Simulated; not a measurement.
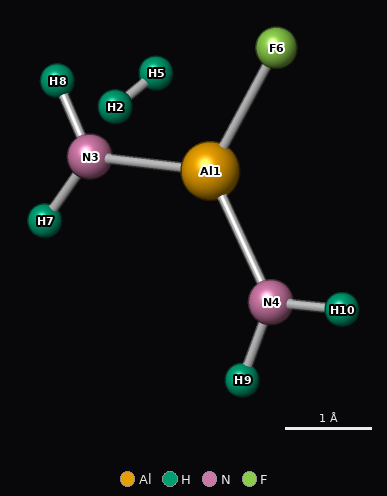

*The structure as given in the input (ball-and-stick view, seen at an oblique angle; atoms are numbered from 1 in the order of the input). Sticks mark near contacts.*

Bond lengths as drawn: Al–F 1.73 Å, Al–N 1.77 Å, H–H 0.69 Å and H–N 1.01 Å.

# Geometry relaxation, with input and output: AlN2H6F

System: AlN2H6F.
Method: RKS r2SCAN/6-31G*.

It belongs to a series of runs on one base structure; here: end point B relaxed. Figures and captions count atoms from 1; the log counts them from 0 in places.

**Input**
```yaml
crystal:
  periodic: [false, false, false]
  atoms:
    - { symbol: Al, position_ang: [-0.277444, 0.141254, -0.386873] }
    - { symbol: H, position_ang: [2.209452, -1.116169, 0.056895] }
    - { symbol: "N", position_ang: [0.042708, 1.722522, 0.335932] }
    - { symbol: "N", position_ang: [-1.330133, -1.091431, 0.317746] }
    - { symbol: H, position_ang: [1.997167, -0.964405, -0.585888] }
    - { symbol: F, position_ang: [0.44603, -0.198877, -1.919274] }
    - { symbol: H, position_ang: [-0.342028, 2.07182, 1.20431] }
    - { symbol: H, position_ang: [0.625498, 2.431492, -0.091824] }
    - { symbol: H, position_ang: [-1.830764, -1.018028, 1.193114] }
    - { symbol: H, position_ang: [-1.540387, -1.978079, -0.124039] }
basis:
  gaussian: { orbitals: "6-31G*" }
hamiltonian:
  xc: r2scan
relax:
  f_tol: 0.03
  max_steps: 50
```

Hardware: 2 threads of Arm Neoverse V2, 24 GiB of memory available, shared host.

Command:
```bash
dft run input.yaml --threads 2 --pin off --max-ram 3072MiB --backend cpu --events-out ev --progress --plain --runs-dir out
```

**Output**
```
The last accepted step is kept in [file] (removed where the run ends without a failure and the disk answers)
Engine: dft, aarch64-unknown-linux-gnu
Functional definition: r2SCAN
  parameter k0 = 0.174
  parameter k1 = 0.065
  parameter a1 = 4.9479
  exchange = r2scan_x(k0 = k0, k1 = k1, a1 = a1)
  correlation = r2scan_c
968 factors; their error is unknown
mean field evaluation 1: about -12375.6652 eV, gradient 8.8e1 eV
mean field evaluation 2: about -12351.8354 eV, gradient 1.3e2 eV
mean field evaluation 4: about -12390.3743 eV, gradient 2.1e0 eV
mean field evaluation 8: about -12390.3525 eV, gradient 1.5e-1 eV
mean field evaluation 16: about -12390.3526 eV, gradient 6.7e-6 eV
mean field -12390.35258042 eV, -455.3370588477 hartree, gradient 6.7e-6 eV, S^2 0.000000; 0 other end points of the search recorded, 0 dependent functions left out
the calculation of the forces begins
reference -12390.35259453 eV, -455.3370593664 hartree; 21, 21 occupied and 55, 55 virtual orbitals, 968 factors
relax step   1: F+E_penalty+E_count = -12390.35258042 eV  Δ(F+E_penalty+E_count) = +0.000e0 eV  max|allowed force component| = 2.036e0 eV/Å  Δτ_max = 0.0000 Å  (26 SCF iters, accepted)
these checks for a lower state are left out or cut short: starts, cluster_reference, orbital_swaps, neighbouring_geometries, increment
968 factors; their error is unknown
mean field -12390.45783395 eV, -455.3409268436 hartree, gradient 1.9e-5 eV, S^2 0.000000; 0 other end points of the search recorded, 0 dependent functions left out
[... from here on the field's lines of each further geometry are left out, up to the last ...]
relax step   2: F+E_penalty+E_count = -12390.45783395 eV  Δ(F+E_penalty+E_count) = -1.053e-1 eV  max|allowed force component| = 9.607e-1 eV/Å  Δτ_max = 0.1937 Å  (27 SCF iters, accepted)
relax step   3: F+E_penalty+E_count = -12390.48060123 eV  Δ(F+E_penalty+E_count) = -2.277e-2 eV  max|allowed force component| = 3.181e-1 eV/Å  Δτ_max = 0.1949 Å  (27 SCF iters, accepted)
relax step   4: F+E_penalty+E_count = -12390.47084805 eV  Δ(F+E_penalty+E_count) = +9.753e-3 eV  max|allowed force component| = 3.221e-1 eV/Å  Δτ_max = 0.0798 Å  (26 SCF iters, rejected (line search))
relax step   5: F+E_penalty+E_count = -12390.48620190 eV  Δ(F+E_penalty+E_count) = -5.601e-3 eV  max|allowed force component| = 1.330e-1 eV/Å  Δτ_max = 0.0388 Å  (27 SCF iters, accepted)
relax step   6: F+E_penalty+E_count = -12390.48774629 eV  Δ(F+E_penalty+E_count) = -1.544e-3 eV  max|allowed force component| = 7.536e-2 eV/Å  Δτ_max = 0.0853 Å  (26 SCF iters, accepted)
relax step   7: F+E_penalty+E_count = -12390.48702880 eV  Δ(F+E_penalty+E_count) = +7.175e-4 eV  max|allowed force component| = 1.209e-1 eV/Å  Δτ_max = 0.0697 Å  (26 SCF iters, rejected (line search))
relax step   8: F+E_penalty+E_count = -12390.48898370 eV  Δ(F+E_penalty+E_count) = -1.237e-3 eV  max|allowed force component| = 1.770e-2 eV/Å  Δτ_max = 0.0348 Å  (26 SCF iters, accepted)
relax step   9: F+E_penalty+E_count = -12390.48957930 eV  Δ(F+E_penalty+E_count) = -5.956e-4 eV  max|allowed force component| = 8.245e-2 eV/Å  Δτ_max = 0.0732 Å  (26 SCF iters, accepted)
relax step  10: F+E_penalty+E_count = -12390.49000411 eV  Δ(F+E_penalty+E_count) = -4.248e-4 eV  max|allowed force component| = 8.112e-2 eV/Å  Δτ_max = 0.0433 Å  (27 SCF iters, accepted)
relax step  11: F+E_penalty+E_count = -12390.49020295 eV  Δ(F+E_penalty+E_count) = -1.988e-4 eV  max|allowed force component| = 9.029e-2 eV/Å  Δτ_max = 0.0835 Å  (26 SCF iters, accepted)
relax step  12: F+E_penalty+E_count = -12390.49051162 eV  Δ(F+E_penalty+E_count) = -3.087e-4 eV  max|allowed force component| = 3.317e-2 eV/Å  Δτ_max = 0.0125 Å  (23 SCF iters, accepted)
the calculation of the forces begins
reference -12390.49058686 eV, -455.3421304910 hartree; 21, 21 occupied and 55, 55 virtual orbitals, 968 factors
relax step  13: F+E_penalty+E_count = -12390.49057303 eV  Δ(F+E_penalty+E_count) = -6.142e-5 eV  max|allowed force component| = 2.364e-3 eV/Å  Δτ_max = 0.0070 Å  (22 SCF iters, accepted)
```

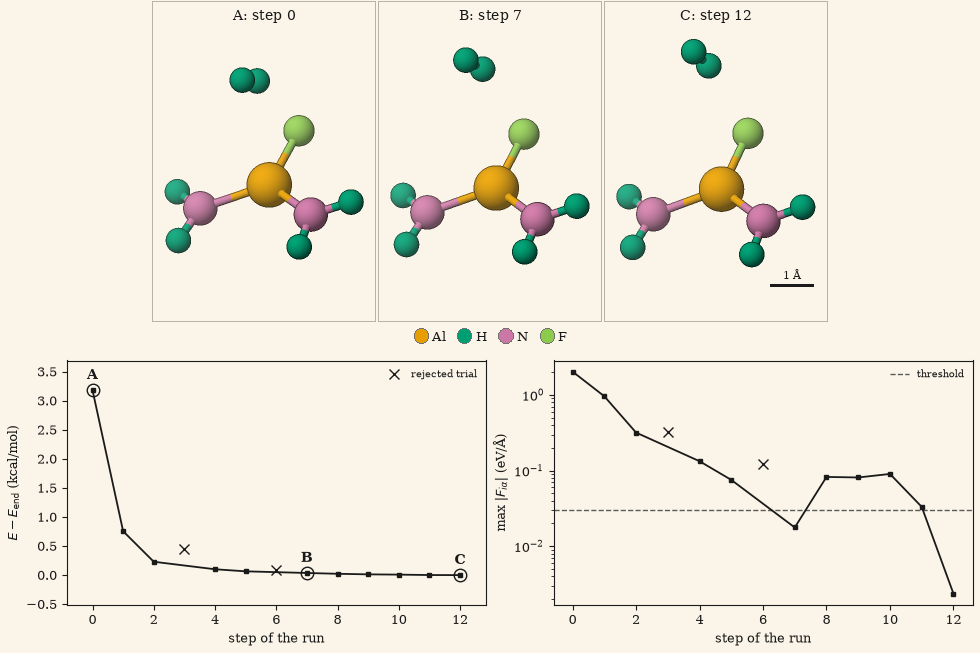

*Frames of the relaxation (ball-and-stick view, seen at a tilt) above the curves, on which the letters mark them (the first geometry is step 0 here and step 1 in the log).*

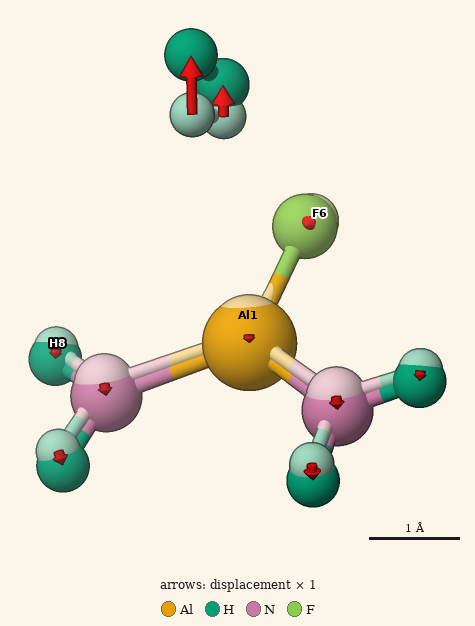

*Start (faint) and end (solid) with the displacements as red arrows, at true length (ball-and-stick view, seen at a tilt). The two geometries are laid on each other by the best rigid fit.*

The energy falls by 3.18 kcal/mol in 12 geometry steps. Largest force component: 2 eV/Å at the start, 0.0024 eV/Å at the end. The line search rejected the trial steps at points 3, 6 (counted from 0) and went back. The largest move after the best rigid fit is that of H2, 0.67 Å. Largest moves by element: H 0.67 Å, N 0.16 Å, F 0.15 Å, Al 0.10 Å. Among the contacts that change: Al1–F6 1.728 → 1.661 Å, H2–H5 0.694 → 0.743 Å. (Atoms are counted from 1 in the order of the input.)

```
968 factors; their error is unknown
mean field -12390.49057303 eV, -455.3421299828 hartree, gradient 2.3e-5 eV, S^2 0.000000; 1 other end points of the search recorded, 0 dependent functions left out
the calculation of the forces begins
reference -12390.49058686 eV, -455.3421304910 hartree; 21, 21 occupied and 55, 55 virtual orbitals, 968 factors
Total energy: -12390.49058686 eV, -455.3421304910 hartree
Atom 0 at    -0.365426     0.180910    -0.369096 Å, force    -0.001938     0.001029     0.001693 eV/Å
Atom 1 at     2.795986    -1.367596    -0.130477 Å, force     0.000910    -0.000471     0.000085 eV/Å
Atom 2 at    -0.092831     1.778925     0.342809 Å, force     0.000086     0.000025     0.000220 eV/Å
Atom 3 at    -1.468932    -1.018303     0.322971 Å, force    -0.000030    -0.000112     0.000193 eV/Å
Atom 4 at     2.315091    -1.129423    -0.644175 Å, force     0.000203    -0.000145    -0.000345 eV/Å
Atom 5 at     0.439048    -0.204809    -1.770569 Å, force     0.001768    -0.000950    -0.002364 eV/Å
Atom 6 at    -0.514459     2.122670     1.195191 Å, force    -0.000044    -0.000050     0.000157 eV/Å
Atom 7 at     0.531335     2.474084    -0.044595 Å, force    -0.000546     0.000258     0.000144 eV/Å
Atom 8 at    -2.001446    -0.904674     1.175032 Å, force    -0.000200     0.000178     0.000021 eV/Å
Atom 9 at    -1.638266    -1.931686    -0.076991 Å, force    -0.000208     0.000239     0.000197 eV/Å
Dipole moment:    -0.253769     0.121745     0.416389 e Å
```

**Trajectory as extended XYZ (Å, eV, eV/Å), 13 frames, from step=1 to step=13**
```
10
Properties=species:S:1:pos:R:3:forces:R:3 step=1 energy=-12390.35258
Al   -0.2774    0.1413   -0.3869    0.6435  -0.2962  -1.4686
H     2.2095   -1.1162    0.0569    0.7216  -0.4908   2.0356
N     0.0427    1.7225    0.3359    0.0146   0.1145   0.0483
N    -1.3301   -1.0914    0.3177   -0.0719  -0.1008   0.0159
H     1.9972   -0.9644   -0.5859   -0.5893   0.4219  -1.9692
F     0.4460   -0.1989   -1.9193   -0.7454   0.3564   1.3602
H    -0.3420    2.0718    1.2043   -0.0064  -0.0461  -0.0232
H     0.6255    2.4315   -0.0918   -0.0146  -0.0498  -0.0055
H    -1.8308   -1.0180    1.1931    0.0094   0.0415   0.0143
H    -1.5404   -1.9781   -0.1240    0.0387   0.0493  -0.0079
10
Properties=species:S:1:pos:R:3:forces:R:3 step=2 energy=-12390.45783
Al   -0.3358    0.1714   -0.4210    0.4216  -0.1857  -0.9587
H     2.3882   -1.1645    0.1139   -0.0302   0.0030  -0.0593
N     0.0170    1.7351    0.3270   -0.0202   0.0741   0.0598
N    -1.3554   -1.0778    0.3058   -0.0713  -0.0379   0.0475
H     2.0790   -1.0516   -0.5545    0.0599  -0.0131   0.0289
F     0.3344   -0.1408   -1.9528   -0.3946   0.1717   0.9607
H    -0.3391    2.0658    1.2148    0.0069  -0.0367  -0.0346
H     0.6011    2.4438   -0.0980   -0.0095  -0.0176  -0.0094
H    -1.8269   -1.0160    1.1990    0.0248   0.0215  -0.0237
H    -1.5623   -1.9653   -0.1340    0.0126   0.0206  -0.0112
10
Properties=species:S:1:pos:R:3:forces:R:3 step=3 energy=-12390.48060
Al   -0.3524    0.1747   -0.3930    0.1936  -0.0906  -0.2730
H     2.5241   -1.2051    0.0309   -0.0878   0.0075  -0.2954
N    -0.0286    1.7534    0.3385   -0.0252   0.0531   0.0476
N    -1.4125   -1.0527    0.3161   -0.0601  -0.0081   0.0549
H     2.2312   -1.1183   -0.6565    0.1016  -0.0097   0.3181
F     0.3899   -0.1784   -1.8488   -0.1600   0.0677   0.2298
H    -0.4172    2.0986    1.2072    0.0191  -0.0259  -0.0463
H     0.5806    2.4489   -0.0732   -0.0177  -0.0157   0.0103
H    -1.9178   -0.9695    1.1895    0.0339   0.0022  -0.0534
H    -1.5972   -1.9515   -0.1106    0.0027   0.0195   0.0074
10
Properties=species:S:1:pos:R:3:forces:R:3 step=4 energy=-12390.47085 accepted=F
Al   -0.2875    0.1424   -0.3596   -0.3221   0.1599  -0.1401
H     2.5817   -1.2471    0.0065    0.0003  -0.0072  -0.0319
N    -0.0391    1.7507    0.3422    0.0848  -0.0243   0.0035
N    -1.4161   -1.0426    0.3207    0.0686  -0.0479   0.0112
H     2.2576   -1.1162   -0.6505    0.0012   0.0084   0.0364
F     0.3778   -0.1749   -1.8485    0.1080  -0.0555   0.0569
H    -0.4394    2.0890    1.2070    0.0171  -0.0171   0.0028
H     0.5314    2.4692   -0.0853   -0.0001  -0.0229   0.0318
H    -1.9272   -0.9446    1.1878    0.0236  -0.0030   0.0010
H    -1.6391   -1.9258   -0.1201    0.0186   0.0096   0.0284
10
Properties=species:S:1:pos:R:3:forces:R:3 step=5 energy=-12390.48620
Al   -0.3479    0.1710   -0.3974    0.0087  -0.0033  -0.0407
H     2.5568   -1.2255    0.0268   -0.0378   0.0042  -0.1269
N    -0.0325    1.7514    0.3360   -0.0035   0.0186   0.0153
N    -1.4166   -1.0482    0.3140   -0.0182  -0.0067   0.0200
H     2.2359   -1.1067   -0.6371    0.0439  -0.0047   0.1330
F     0.3729   -0.1740   -1.8551   -0.0096   0.0009   0.0227
H    -0.4162    2.0886    1.2092    0.0083  -0.0146  -0.0190
H     0.5708    2.4517   -0.0753   -0.0070  -0.0030   0.0092
H    -1.9142   -0.9625    1.1907    0.0161   0.0026  -0.0213
H    -1.6088   -1.9457   -0.1116   -0.0009   0.0061   0.0076
10
Properties=species:S:1:pos:R:3:forces:R:3 step=6 energy=-12390.48775
Al   -0.3506    0.1722   -0.4053    0.0132   0.0006  -0.0338
H     2.6185   -1.2734   -0.0075    0.0323  -0.0163   0.0338
N    -0.0473    1.7565    0.3268   -0.0506  -0.0197   0.0754
N    -1.4317   -1.0374    0.3058   -0.0031   0.0461   0.0612
H     2.2393   -1.0901   -0.6181   -0.0248   0.0122  -0.0380
F     0.3908   -0.1855   -1.8481    0.0051  -0.0025  -0.0123
H    -0.4255    2.0615    1.2145    0.0068   0.0088  -0.0254
H     0.5467    2.4753   -0.0640    0.0122  -0.0200  -0.0244
H    -1.9136   -0.9331    1.1893   -0.0062  -0.0116  -0.0193
H    -1.6265   -1.9458   -0.0933    0.0151   0.0022  -0.0171
10
Properties=species:S:1:pos:R:3:forces:R:3 step=7 energy=-12390.48703 accepted=F
Al   -0.3450    0.1708   -0.4040   -0.0780   0.0354   0.0810
H     2.6567   -1.2936   -0.0418    0.0009  -0.0007  -0.0052
N    -0.0591    1.7538    0.3408    0.0470  -0.0648  -0.1209
N    -1.4273   -1.0299    0.3228    0.0469  -0.0179  -0.0987
H     2.2516   -1.0965   -0.6327    0.0045  -0.0017  -0.0007
F     0.3955   -0.1864   -1.8481    0.0152  -0.0034   0.0425
H    -0.4885    2.0835    1.1943    0.0265   0.0267   0.0123
H     0.5723    2.4484   -0.0371   -0.0431   0.0201   0.0478
H    -1.9464   -0.9081    1.1815    0.0023  -0.0120   0.0164
H    -1.6097   -1.9420   -0.0755   -0.0222   0.0183   0.0257
10
Properties=species:S:1:pos:R:3:forces:R:3 step=8 energy=-12390.48898
Al   -0.3528    0.1736   -0.4030   -0.0037   0.0033   0.0097
H     2.6449   -1.2866   -0.0259    0.0055  -0.0033  -0.0047
N    -0.0543    1.7571    0.3325   -0.0162  -0.0177   0.0081
N    -1.4332   -1.0339    0.3125    0.0032   0.0176   0.0081
H     2.2481   -1.0946   -0.6240    0.0005   0.0002   0.0000
F     0.3950   -0.1868   -1.8420    0.0043  -0.0009   0.0024
H    -0.4494    2.0746    1.2079    0.0091   0.0094  -0.0108
H     0.5539    2.4655   -0.0562   -0.0032  -0.0047  -0.0012
H    -1.9305   -0.9257    1.1866   -0.0008  -0.0081  -0.0089
H    -1.6217   -1.9431   -0.0883    0.0014   0.0041  -0.0028
10
Properties=species:S:1:pos:R:3:forces:R:3 step=9 energy=-12390.48958
Al   -0.3538    0.1744   -0.3932   -0.0249   0.0121   0.0299
H     2.6988   -1.3191   -0.0633   -0.0556   0.0299  -0.0825
N    -0.0693    1.7633    0.3361   -0.0024  -0.0231  -0.0120
N    -1.4448   -1.0266    0.3170    0.0119   0.0090  -0.0097
H     2.2707   -1.1015   -0.6341    0.0606  -0.0331   0.0797
F     0.4132   -0.1952   -1.8193    0.0109  -0.0028  -0.0054
H    -0.4781    2.0872    1.2025    0.0066   0.0108  -0.0011
H     0.5465    2.4677   -0.0477   -0.0034   0.0017   0.0020
H    -1.9557   -0.9113    1.1821   -0.0020  -0.0070  -0.0012
H    -1.6275   -1.9387   -0.0799   -0.0016   0.0025   0.0003
10
Properties=species:S:1:pos:R:3:forces:R:3 step=10 energy=-12390.49000
Al   -0.3612    0.1784   -0.3866   -0.0055   0.0030   0.0213
H     2.7357   -1.3326   -0.0816   -0.0595   0.0272  -0.0811
N    -0.0778    1.7690    0.3388   -0.0013  -0.0133  -0.0117
N    -1.4533   -1.0238    0.3193    0.0067   0.0055  -0.0112
H     2.2896   -1.1186   -0.6397    0.0600  -0.0271   0.0785
F     0.4180   -0.1960   -1.8051    0.0043  -0.0019  -0.0005
H    -0.4899    2.1002    1.2007    0.0022   0.0065   0.0021
H     0.5415    2.4695   -0.0466   -0.0021   0.0028   0.0004
H    -1.9709   -0.9103    1.1805   -0.0028  -0.0030   0.0025
H    -1.6316   -1.9357   -0.0798   -0.0020   0.0004  -0.0003
10
Properties=species:S:1:pos:R:3:forces:R:3 step=11 energy=-12390.49020
Al   -0.3638    0.1786   -0.3664   -0.0046   0.0005  -0.0193
H     2.7925   -1.3714   -0.1289   -0.0836   0.0498  -0.0903
N    -0.0896    1.7771    0.3436    0.0015   0.0128   0.0086
N    -1.4679   -1.0205    0.3245   -0.0068  -0.0046   0.0066
H     2.3146   -1.1152   -0.6420    0.0848  -0.0522   0.0890
F     0.4366   -0.2061   -1.7714   -0.0025   0.0042   0.0173
H    -0.5109    2.1256    1.1945    0.0036  -0.0102  -0.0095
H     0.5327    2.4714   -0.0485   -0.0009  -0.0023   0.0019
H    -2.0023   -0.9087    1.1758    0.0069   0.0020  -0.0062
H    -1.6417   -1.9306   -0.0811    0.0016   0.0000   0.0019
10
Properties=species:S:1:pos:R:3:forces:R:3 step=12 energy=-12390.49051
Al   -0.3654    0.1809   -0.3699    0.0072  -0.0039  -0.0001
H     2.7905   -1.3647   -0.1282   -0.0303   0.0150  -0.0329
N    -0.0909    1.7780    0.3431    0.0028   0.0012  -0.0078
N    -1.4667   -1.0196    0.3235   -0.0011  -0.0023  -0.0060
H     2.3089   -1.1263   -0.6431    0.0332  -0.0164   0.0330
F     0.4395   -0.2049   -1.7716   -0.0069   0.0031   0.0055
H    -0.5124    2.1232    1.1948   -0.0028  -0.0001   0.0042
H     0.5334    2.4725   -0.0454   -0.0012   0.0006   0.0009
H    -1.9997   -0.9069    1.1753   -0.0005   0.0017   0.0018
H    -1.6371   -1.9321   -0.0783   -0.0002   0.0012   0.0013
10
Properties=species:S:1:pos:R:3:forces:R:3 step=13 energy=-12390.49057
Al   -0.3654    0.1809   -0.3691   -0.0019   0.0010   0.0017
H     2.7960   -1.3676   -0.1305    0.0009  -0.0005   0.0001
N    -0.0928    1.7789    0.3428    0.0001   0.0000   0.0002
N    -1.4689   -1.0183    0.3230    0.0000  -0.0001   0.0002
H     2.3151   -1.1294   -0.6442    0.0002  -0.0001  -0.0003
F     0.4390   -0.2048   -1.7706    0.0018  -0.0009  -0.0024
H    -0.5145    2.1227    1.1952    0.0000  -0.0001   0.0002
H     0.5313    2.4741   -0.0446   -0.0005   0.0003   0.0001
H    -2.0014   -0.9047    1.1750   -0.0002   0.0002   0.0000
H    -1.6383   -1.9317   -0.0770   -0.0002   0.0002   0.0002
```

**Summary**

```tsv
quantity	value
outcome	converged
total energy	−12390.4906 eV
mean-field energy	−12390.4906 eV
largest force (length of the vector) at the end	0.003 eV/Å
wall time	31 s (CPU time 61 s)
peak memory	0.14 GiB
```
